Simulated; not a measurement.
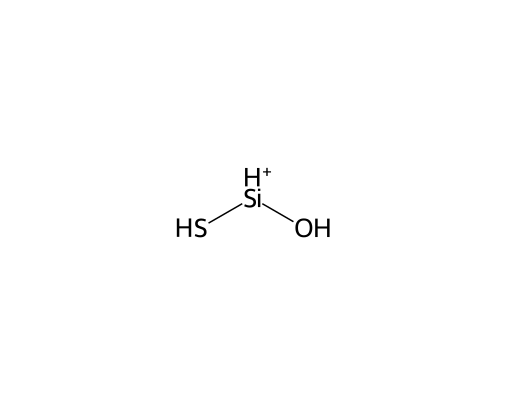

(Drawn from a calculation with the program.)

A structural formula. Charge +1, singlet.

Write the SMILES.

O[SiH+]S

Give the formula, hydrogens included.

H3OSSi, charge +1.

An optimisation with PBE0-D4/def2-TZVP gave a structure of which point group?

Cs.

Run time: the PBE0-D4/def2-TZVP relaxation behind this (6 atoms in its input) took 14 s on 2 threads of AMD EPYC 7R13. The host was shared with other jobs. The program was a development build.
